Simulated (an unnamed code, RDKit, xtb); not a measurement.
**Isomers of C6H11O+, a sample narrowed down**

A sample of isomers of C6H11O+ (charge +1) is drawn. Aim: find which of them has the lowest free energy at 298.15 K, then its properties. The sample is small against all isomers, and the most stable one of this formula need not be in it.

The funnel: GFN2-xTB relaxations, single points with a density functional, relaxations at B3LYP/def2-SVP, harmonic vibrations (at GFN2-xTB), and a last energy at a higher level. All values are calculated.

1 further run of the same task is left out (set aside as unsound or not needed).

## Step 1: Drawing up candidates

Isomers were taken from a list of plausible structures; this is a sample, not all of them. That gives 14 candidates.

```
label                  SMILES     spin
 c140           C=C[C+](C)OCC  singlet
 c146           C#CCC[O+](C)C  singlet
 c173             CCCCCC#[O+]  singlet
 c203            C=C[CH+]COCC  singlet
 c304  C[O+]1C[C@H]2C[C@H]2C1  singlet
 c384         C=C(OC)[C+](C)C  singlet
 c389       CC[C@H](C)CC#[O+]  singlet
 c570           C=C[C+](C)COC  singlet
 c620         CC(C)(C)CC#[O+]  singlet
 c687           C=COC[C+](C)C  singlet
 c722         CO/C=C\[C+](C)C  singlet
 c858           CC(C)CCC#[O+]  singlet
 c908           CCC(C#[O+])CC  singlet
 c921          C=C([CH+]C)COC  singlet
```

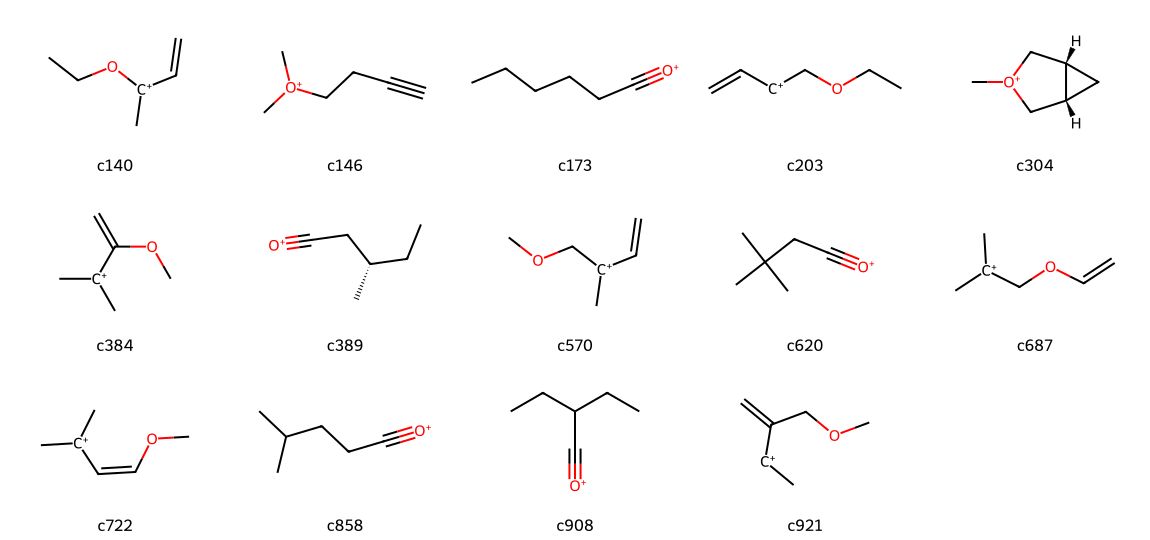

Structural formulas of the candidates.

Candidates are built by distance geometry, with a force field where one applies, in up to four conformers (letters a to d).

## Step 2: Search with GFN2-xTB

All 44 starts are relaxed the same way. One of them, c921a (taken from a list of plausible isomers, embedded by distance geometry and MMFF94), in full:

The input, start.xyz:

```xyz
18
c921a
C     -1.944253     1.392445     0.723832
C     -1.187208     0.517287     0.051356
C     -1.637550    -0.003221    -1.231950
C     -0.811276    -0.955138    -2.074649
C      0.189509     0.112827     0.609443
C      1.567112     1.879257    -0.178407
O      1.271126     0.459068    -0.296160
H     -1.633450     1.741736     1.684587
H     -2.908621     1.676570     0.382683
H     -2.566023     0.308933    -1.590315
H     -0.337996    -1.737671    -1.511671
H     -0.022298    -0.365558    -2.594736
H     -1.411117    -1.363535    -2.880776
H      0.369998     0.509022     1.531910
H      0.254379    -0.995270     0.718530
H      0.745872     2.454251    -0.545798
H      1.907858     2.072951     0.806480
H      2.443411     2.045018    -0.845752
```

Launch:

```
$ xtb start.xyz --gfn 2 --opt --chrg 1
```

What it wrote (excerpt; [...] marks lines left out):

```text
* xtb version 6.7.1
[...]
          :  # basis functions                  39          :
[...]
          :  # electrons                        40          :
[...]
          :  Hamiltonian                  GFN2-xTB          :
[...]
          :  net charge                          1          :
          :  unpaired electrons                  0          :
[...]
   *** convergence criteria satisfied after 20 iterations ***
[...]
   *** GEOMETRY OPTIMIZATION CONVERGED AFTER 51 ITERATIONS ***
[...]
   *** convergence criteria satisfied after 3 iterations ***
[...]
         ::                     SUMMARY                     ::
         :::::::::::::::::::::::::::::::::::::::::::::::::::::
         :: total energy             -22.011447132356 Eh    ::
         :: gradient norm              0.000527969137 Eh/a0 ::
         :: HOMO-LUMO gap              1.764761913648 eV    ::
         ::.................................................::
         :: SCC energy               -22.323765687474 Eh    ::
         :: -> isotropic ES            0.091964881061 Eh    ::
         :: -> anisotropic ES         -0.009414636556 Eh    ::
         :: -> anisotropic XC          0.013234124275 Eh    ::
         :: -> dispersion             -0.009936725602 Eh    ::
         :: repulsion energy           0.312318555118 Eh    ::
         :: add. restraining           0.000000000000 Eh    ::
         :: total charge               1.000000000000 e     ::
         :::::::::::::::::::::::::::::::::::::::::::::::::::::
[...]
        20        2.0000           -0.5672731             -15.4363 (HOMO)
        21                         -0.5024193             -13.6715 (LUMO)
[...]
     #   Z          covCN         q      C6AA      α(0)
     1   6          3.755    -0.118    22.810     6.810
     2   6          2.942     0.001    27.994     8.678
     3   6          2.891    -0.000    28.037     8.681
     4   6          3.754    -0.126    22.980     6.836
     5   6          3.729     0.040    19.992     6.383
     6   6          2.755     0.104    25.688     8.300
     7   8          1.709    -0.057    15.230     5.269
     8   1          0.925     0.095     1.829     2.115
     9   1          0.925     0.106     1.733     2.058
    10   1          0.925     0.093     1.847     2.126
    11   1          0.925     0.068     2.108     2.271
    12   1          0.924     0.106     1.727     2.055
    13   1          0.924     0.105     1.740     2.063
    14   1          0.924     0.091     1.866     2.136
[...]
     #   Z sym  total        # sym  WBO       # sym  WBO       # sym  WBO
 ---------------------------------------------------------------------------
     1   6      3.986 --     2      1.083     9      0.959     8      0.957
                            16      0.808
     2   6      3.971 --     3      1.732     1      1.083     5      0.949
     3   6      3.970 --     2      1.732     4      1.086    10      0.953
     4   6      3.989 --     3      1.086    11      0.975    12      0.935
                            13      0.933
     5   6      3.878 --    14      0.956    15      0.952     2      0.949
                             7      0.905
     6   6      3.856 --     7      1.494    17      0.946    18      0.945
                            16      0.149
     7   8      2.592 --     6      1.494     5      0.905
     8   1      0.991 --     1      0.957
     9   1      0.989 --     1      0.959
[...]
molecular dipole:
                 x           y           z       tot (Debye)
 q only:        0.118       1.685      -0.171
   full:        0.231       1.777      -0.025       4.556
molecular quadrupole (traceless):
[...]
          | TOTAL ENERGY              -22.011447132356 Eh   |
          | GRADIENT NORM               0.000527969137 Eh/α |
          | HOMO-LUMO GAP               1.764761913648 eV   |
           -------------------------------------------------
[...]
```

## Step 3: The minima found

44 of the 44 relaxations converged; 2 ended on a minimum already found. 42 distinct structures remain, the lowest 22 here:

```
label  start            SMILES after     spin  energy (kcal/mol)
c722a  drawn         CO/C=C\[C+](C)C  singlet                0.0
c620a  drawn         CC(C)(C)CC#[O+]  singlet                7.2
c304a  drawn  C[O+]1C[C@H]2C[C@H]2C1  singlet                7.8
c140b  drawn           C=C[C+](C)OCC  singlet                8.2
c140c  drawn           C=C[C+](C)OCC  singlet                8.6
c304b  drawn  C[O+]1C[C@H]2C[C@H]2C1  singlet                8.7
c140d  drawn           C=C[C+](C)OCC  singlet                9.3
c389b  drawn       CC[C@H](C)CC#[O+]  singlet               10.8
c908a  drawn           CCC(C#[O+])CC  singlet               10.9
c908b  drawn           CCC(C#[O+])CC  singlet               11.5
c908c  drawn           CCC(C#[O+])CC  singlet               11.6
c389d  drawn       CC[C@H](C)CC#[O+]  singlet               11.8
c858c  drawn           CC(C)CCC#[O+]  singlet               12.2
c858d  drawn           CC(C)CCC#[O+]  singlet               12.3
c389a  drawn       CC[C@H](C)CC#[O+]  singlet               12.4
c908d  drawn           CCC(C#[O+])CC  singlet               12.4
c389c  drawn       CC[C@H](C)CC#[O+]  singlet               12.6
c858a  drawn           CC(C)CCC#[O+]  singlet               12.9
c858b  drawn           CC(C)CCC#[O+]  singlet               13.5
c173d  drawn             CCCCCC#[O+]  singlet               15.5
c173b  drawn             CCCCCC#[O+]  singlet               15.7
c173a  drawn             CCCCCC#[O+]  singlet               15.8
```

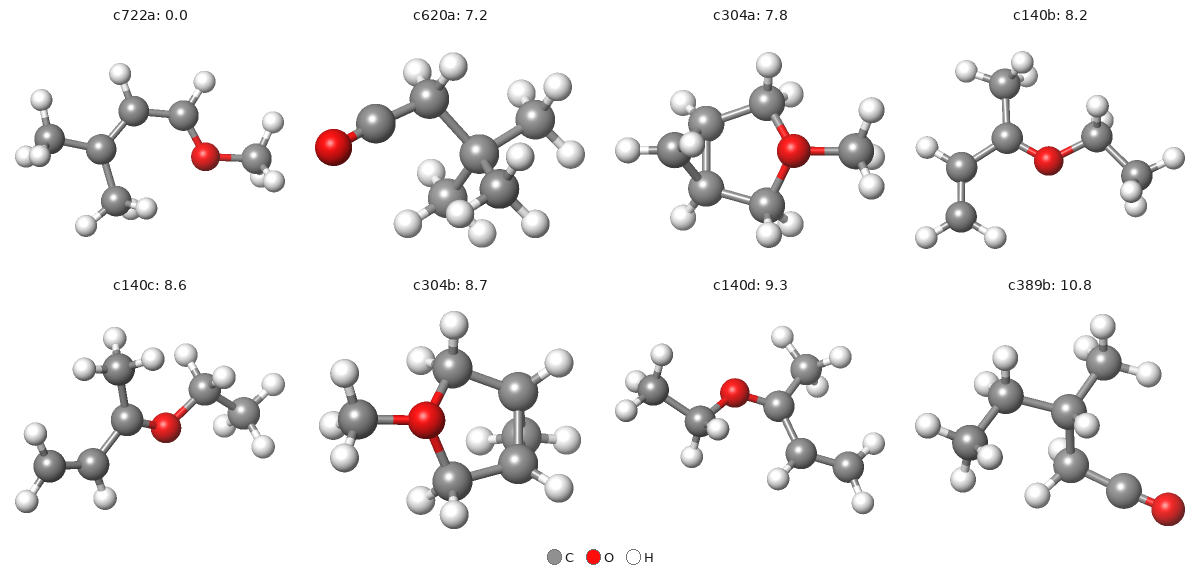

The 8 lowest minima that did not fall apart, with their GFN2-xTB energies in kcal/mol.

## Step 4: Screening with a density functional

A choice of the minima (the low ones first, few conformers of a pattern, up to a cap) and the lowest that fell apart get a single point at r2SCAN-D4/def2-SVP on the tight-binding geometry, and one at HF/STO-3G for comparison. The lowest singlets are also tried as triplets at the same geometry (label ending in t). Within 30 kcal/mol but not screened, among others: c140d, c908c, c389a, c908d, c389c, c858a, c858b, c173a, c173c, c687c and 2 more. The first, c722a:

The input, input.yaml:

```yaml
basis:
  gaussian: {orbitals: def2-SVP}
crystal:
  periodic: [false, false, false]
  atoms:
    - {symbol: C, position_ang: [3.318811, -0.483669, -0.398975]}
    - {symbol: C, position_ang: [1.023682, -0.091151, -0.738949]}
    - {symbol: C, position_ang: [-0.331655, -0.248546, -0.481824]}
    - {symbol: C, position_ang: [-0.887921, -1.044611, 0.505816]}
    - {symbol: C, position_ang: [-2.344894, -1.106054, 0.662372]}
    - {symbol: C, position_ang: [-0.065210, -1.844663, 1.425859]}
    - {symbol: O, position_ang: [1.950860, -0.694437, -0.086226]}
    - {symbol: H, position_ang: [3.823961, -0.164964, 0.514670]}
    - {symbol: H, position_ang: [3.744534, -1.437811, -0.716595]}
    - {symbol: H, position_ang: [3.451002, 0.263709, -1.182840]}
    - {symbol: H, position_ang: [1.311007, 0.586873, -1.544382]}
    - {symbol: H, position_ang: [-0.996466, 0.315247, -1.119314]}
    - {symbol: H, position_ang: [-2.618433, -0.801724, 1.675115]}
    - {symbol: H, position_ang: [-2.879406, -0.491851, -0.055714]}
    - {symbol: H, position_ang: [-2.680231, -2.142010, 0.575646]}
    - {symbol: H, position_ang: [-0.671748, -2.382666, 2.148583]}
    - {symbol: H, position_ang: [0.647393, -1.207766, 1.953195]}
    - {symbol: H, position_ang: [0.543770, -2.557096, 0.866034]}
total_charge: 1
hamiltonian: {xc: r2scan, dispersion: d4}
scf: {lower_state_search: off}
```

Launch:

```
$ dft run input.yaml --threads 4 --pin off --max-ram 7830MiB --events-out events.jsonl --progress --plain --runs-dir runs
```

What it wrote (excerpt; [...] marks lines left out):

```text
Warning: RAYON_NUM_THREADS=4 ignored (pool sized by the plan → 4); use --threads N
Functional definition: r2SCAN
  name "r2SCAN"
[...]
1729 factors; their error is unknown
[...]
mean field -8429.64407135 eV, -309.7837058041 hartree, gradient 4.9e-6 eV, S^2 0.000000; 0 other end points of the search recorded, 0 dependent functions left out
reference -8429.64408266 eV, -309.7837062198 hartree; 27, 27 occupied and 126, 126 virtual orbitals, 1729 factors
Total energy: -8429.73483287 eV, -309.7870412284 hartree
Checks for a lower state left out: stability, starts, cluster_reference, orbital_swaps, neighbouring_geometries, increment
```

Wall time 1.7 s (4 threads of Arm Neoverse V1, shared host); peak memory 0.2 GiB.

Relative energies in kcal/mol, each column from its lowest structure that stays in one piece:

```
 label                  SMILES     spin  GFN2-xTB  HF/STO-3G  r2SCAN-D4/def2-SVP
 c722a         CO/C=C\[C+](C)C  singlet       0.0       21.5                 0.0
 c620a         CC(C)(C)CC#[O+]  singlet       7.2       25.5                 2.0
 c908a           CCC(C#[O+])CC  singlet      10.9       21.8                 3.0
 c140c           C=C[C+](C)OCC  singlet       8.6       21.9                 3.2
 c140b           C=C[C+](C)OCC  singlet       8.2       20.1                 3.3
 c908b           CCC(C#[O+])CC  singlet      11.5       22.5                 3.7
 c389b       CC[C@H](C)CC#[O+]  singlet      10.8       27.4                 5.1
 c389d       CC[C@H](C)CC#[O+]  singlet      11.8       27.5                 5.6
 c858d           CC(C)CCC#[O+]  singlet      12.3       27.5                 6.1
 c858c           CC(C)CCC#[O+]  singlet      12.2       28.3                 6.5
 c173b             CCCCCC#[O+]  singlet      15.7       27.2                 8.8
 c173d             CCCCCC#[O+]  singlet      15.5       28.5                 8.9
 c384b         C=C(OC)[C+](C)C  singlet      19.2       52.7                19.1
 c304a  C[O+]1C[C@H]2C[C@H]2C1  singlet       7.8        0.0                24.9
 c304b  C[O+]1C[C@H]2C[C@H]2C1  singlet       8.7        0.6                25.8
 c687a         C=C[O+]1CC1(C)C  singlet      24.3       43.9                40.8
c722at         CO/C=C\[C+](C)C  triplet         –          –                62.2
c620at         CC(C)(C)CC#[O+]  triplet         –          –               130.0
c908at           CCC(C#[O+])CC  triplet         –          –               138.1
```

Measured from c722a, GFN2-xTB misplaces c304b by 17 kcal/mol against r2SCAN-D4/def2-SVP, so minima dropped on its energies alone could hide the lowest isomer.

## Step 5: Third filter: density-functional geometries

6 candidates are relaxed at B3LYP/def2-SVP (chosen among the lowest in one piece, one conformer a pattern). The first, c722a:

Changes to input.yaml since step 4:

```diff
@@ -1,3 +1 @@
-basis:
-  gaussian: {orbitals: def2-SVP}
 crystal:
@@ -23,4 +21,7 @@
     - {symbol: H, position_ang: [0.543770, -2.557096, 0.866034]}
+basis:
+  gaussian: {orbitals: def2-SVP}
 total_charge: 1
-hamiltonian: {xc: r2scan, dispersion: d4}
-scf: {lower_state_search: off}
+hamiltonian: {xc: {name: B3LYP}}
+scf: {lower_state_search: "off"}
+relax: {f_tol: 0.006}
```

Launch:

```
$ dft run input.yaml --threads 4 --pin off --max-ram 7830MiB --events-out events.jsonl --progress --plain --runs-dir runs
```

What it wrote:

```text
Warning: RAYON_NUM_THREADS=4 ignored (pool sized by the plan → 4); use --threads N
The last accepted step is kept in runs//last_step.txt (removed where the run ends without a failure and the disk answers)
Functional definition: B3LYP
  name "B3LYP"
  parameter a0 = 0.2
  parameter ax = 0.72
  parameter ac = 0.81
  exchange = (1 - a0 - ax)*slater_x + ax*b88_x + a0*exact_x
  correlation = (1 - ac)*vwn_rpa_c + ac*lyp_c
these checks for a lower state are left out or cut short: stability, starts, cluster_reference, orbital_swaps, neighbouring_geometries, increment
1748 factors; integrals over basis functions are off by at most 2.9e-4 eV
mean field evaluation 1: about -8420.1364 eV, gradient 7.8e1 eV
mean field evaluation 2: about -8416.1977 eV, gradient 8.8e1 eV
mean field evaluation 4: about -8434.8199 eV, gradient 4.3e0 eV
mean field evaluation 8: about -8434.9043 eV, gradient 1.9e-1 eV
mean field evaluation 16: about -8434.9044 eV, gradient 1.4e-5 eV
mean field -8434.90441259 eV, -309.9770197792 hartree, gradient 1.3e-6 eV, S^2 0.000000; 0 other end points of the search recorded, 0 dependent functions left out
the calculation of the forces begins
reference -8434.90472557 eV, -309.9770312808 hartree; 27, 27 occupied and 126, 126 virtual orbitals, 1748 factors
relax step   1: F+E_penalty+E_count = -8434.90441259 eV  Δ(F+E_penalty+E_count) = +0.000e0 eV  max|allowed force component| = 8.535e-1 eV/Å  Δτ_max = 0.0000 Å  (16 SCF iters, accepted)
these checks for a lower state are left out or cut short: stability, starts, cluster_reference, orbital_swaps, neighbouring_geometries, increment
1748 factors; integrals over basis functions are off by at most 3.1e-4 eV
mean field -8434.96410226 eV, -309.9792133339 hartree, gradient 1.9e-6 eV, S^2 0.000000; 0 other end points of the search recorded, 0 dependent functions left out
the calculation of the forces begins
reference -8434.96441786 eV, -309.9792249320 hartree; 27, 27 occupied and 126, 126 virtual orbitals, 1748 factors
relax step   2: F+E_penalty+E_count = -8434.96410226 eV  Δ(F+E_penalty+E_count) = -5.969e-2 eV  max|allowed force component| = 5.161e-1 eV/Å  Δτ_max = 0.0667 Å  (20 SCF iters, accepted)
these checks for a lower state are left out or cut short: stability, starts, cluster_reference, orbital_swaps, neighbouring_geometries, increment
1748 factors; integrals over basis functions are off by at most 3.2e-4 eV
mean field evaluation 32: about -8434.9725 eV, gradient 1.9e-6 eV
mean field -8434.97251128 eV, -309.9795223599 hartree, gradient 1.9e-6 eV, S^2 0.000000; 0 other end points of the search recorded, 0 dependent functions left out
the calculation of the forces begins
reference -8434.97282740 eV, -309.9795339769 hartree; 27, 27 occupied and 126, 126 virtual orbitals, 1748 factors
relax step   3: F+E_penalty+E_count = -8434.97251128 eV  Δ(F+E_penalty+E_count) = -8.409e-3 eV  max|allowed force component| = 1.571e-1 eV/Å  Δτ_max = 0.0217 Å  (21 SCF iters, accepted)
[... 5 lines left out ...]
relax step   4: F+E_penalty+E_count = -8434.97295952 eV  Δ(F+E_penalty+E_count) = -4.482e-4 eV  max|allowed force component| = 2.882e-2 eV/Å  Δτ_max = 0.0056 Å  (14 SCF iters, accepted)
[... 5 lines left out ...]
relax step   5: F+E_penalty+E_count = -8434.97296020 eV  Δ(F+E_penalty+E_count) = -6.747e-7 eV  max|allowed force component| = 2.341e-2 eV/Å  Δτ_max = 0.0088 Å  (14 SCF iters, accepted)
[... 5 lines left out ...]
relax step   6: F+E_penalty+E_count = -8434.97302550 eV  Δ(F+E_penalty+E_count) = -6.531e-5 eV  max|allowed force component| = 3.342e-2 eV/Å  Δτ_max = 0.0082 Å  (14 SCF iters, accepted)
[... 5 lines left out ...]
relax step   7: F+E_penalty+E_count = -8434.97310029 eV  Δ(F+E_penalty+E_count) = -7.479e-5 eV  max|allowed force component| = 6.194e-3 eV/Å  Δτ_max = 0.0023 Å  (14 SCF iters, accepted)
these checks for a lower state are left out or cut short: stability, starts, cluster_reference, orbital_swaps, neighbouring_geometries, increment
1748 factors; integrals over basis functions are off by at most 3.2e-4 eV
mean field -8434.97310998 eV, -309.9795443616 hartree, gradient 2.7e-6 eV, S^2 0.000000; 0 other end points of the search recorded, 0 dependent functions left out
the calculation of the forces begins
reference -8434.97342589 eV, -309.9795559712 hartree; 27, 27 occupied and 126, 126 virtual orbitals, 1748 factors
relax step   8: F+E_penalty+E_count = -8434.97310998 eV  Δ(F+E_penalty+E_count) = -9.688e-6 eV  max|allowed force component| = 2.455e-3 eV/Å  Δτ_max = 0.0018 Å  (12 SCF iters, accepted)
Total energy: -8434.97342589 eV, -309.9795559712 hartree
Atom 0 at     3.373289    -0.462941    -0.430213 Å, force    -0.000121     0.001005     0.000063 eV/Å
Atom 1 at     1.035714    -0.081501    -0.742913 Å, force     0.000219     0.001465     0.001960 eV/Å
Atom 2 at    -0.327033    -0.247368    -0.469829 Å, force     0.001237     0.001010    -0.001574 eV/Å
Atom 3 at    -0.890787    -1.050355     0.517745 Å, force     0.000380    -0.001653    -0.001217 eV/Å
Atom 4 at    -2.368686    -1.097637     0.653373 Å, force     0.000439     0.001548     0.000642 eV/Å
Atom 5 at    -0.089632    -1.879722     1.463333 Å, force    -0.000664    -0.000414    -0.000685 eV/Å
Atom 6 at     1.976116    -0.672582    -0.094846 Å, force    -0.000820    -0.002455    -0.001655 eV/Å
Atom 7 at     3.871348    -0.107562     0.480785 Å, force     0.000330     0.001035     0.000080 eV/Å
Atom 8 at     3.783200    -1.436053    -0.730225 Å, force     0.000253    -0.000330     0.000914 eV/Å
Atom 9 at     3.465924     0.271793    -1.242495 Å, force     0.000041    -0.000871    -0.000726 eV/Å
Atom 10 at     1.336046     0.593320    -1.559928 Å, force     0.000248     0.000038    -0.000006 eV/Å
Atom 11 at    -0.992628     0.327596    -1.117358 Å, force    -0.001153    -0.000468     0.000249 eV/Å
Atom 12 at    -2.649951    -0.792160     1.678656 Å, force    -0.000348    -0.000340     0.001441 eV/Å
Atom 13 at    -2.902164    -0.474278    -0.074779 Å, force     0.000050     0.000609    -0.000257 eV/Å
Atom 14 at    -2.710368    -2.145870     0.566005 Å, force    -0.000373    -0.000988    -0.000620 eV/Å
Atom 15 at    -0.727932    -2.426036     2.168916 Å, force    -0.000302    -0.000250     0.000509 eV/Å
Atom 16 at     0.620575    -1.251117     2.026944 Å, force     0.000098     0.000590     0.001080 eV/Å
Atom 17 at     0.536026    -2.600716     0.909299 Å, force     0.000485     0.000469    -0.000200 eV/Å
Dipole moment:     0.262099     0.154436    -0.200863 e Å
Checks for a lower state left out: stability, starts, cluster_reference, orbital_swaps, neighbouring_geometries, increment
```

Run time: 18 s. Hardware: 4 threads of Arm Neoverse V1, shared host; peak memory 0.41 GiB.

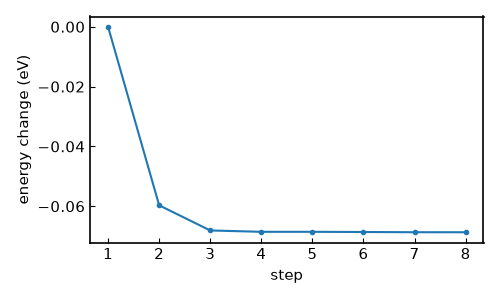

Energy along the run, all evaluated steps.

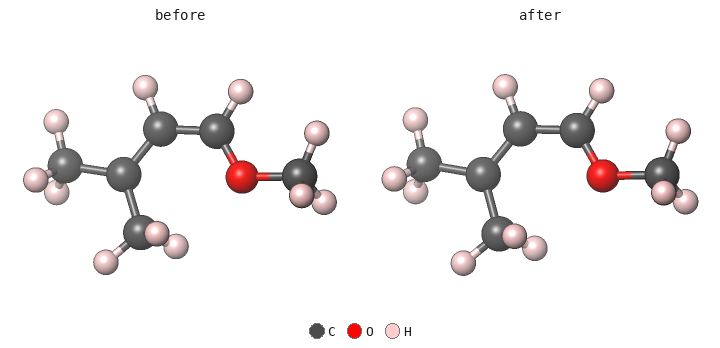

Before and after, at one scale.

After the run. Some bond lengths: C2–C3 1.400 Å, C3–C4 1.392 Å, C4–C5 1.485 Å, C4–C6 1.491 Å, C1–O7 1.452 Å, C2–O7 1.286 Å, C1–H8 1.097 Å, C1–H9 1.098 Å, C1–H10 1.099 Å, C2–H11 1.101 Å, C3–H12 1.092 Å, C5–H13 1.106 Å, C5–H14 1.097 Å, C5–H15 1.106 Å, C6–H16 1.097 Å, C6–H17 1.103 Å. Some angles: C2–C3–C4 126.9°, C3–C2–O7 124.0°, C3–C4–C5 119.1°, C3–C4–C6 123.6°, C5–C4–C6 117.3°, C1–O7–C2 121.4°, C2–C3–H12 114.5°, C4–C3–H12 118.5°, C3–C2–H11 118.9°, O7–C2–H11 117.1°.

## Step 6: After refinement

```
label     spin  r2SCAN-D4/def2-SVP (kcal/mol)  B3LYP/def2-SVP, relaxed (kcal/mol)  time
c722a  singlet                            0.0                                 0.0  18 s
c140c  singlet                            3.2                                 2.0  19 s
c908a  singlet                            3.0                                 3.8  26 s
c620a  singlet                            2.0                                 5.6  23 s
c389b  singlet                            5.1                                 6.7  22 s
c858d  singlet                            6.1                                 7.9  22 s
```

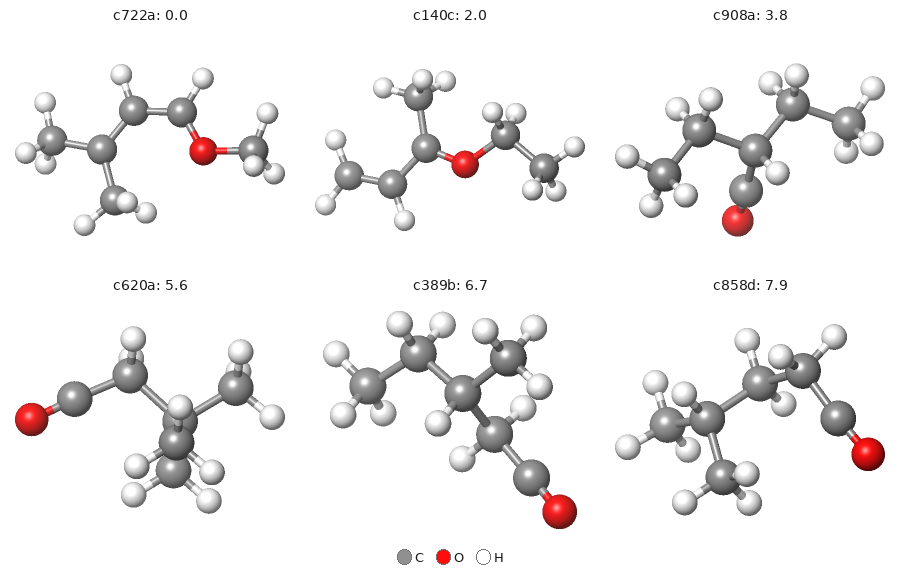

The relaxed structures, with energies at B3LYP/def2-SVP in kcal/mol.

[end of part 1 of 2]
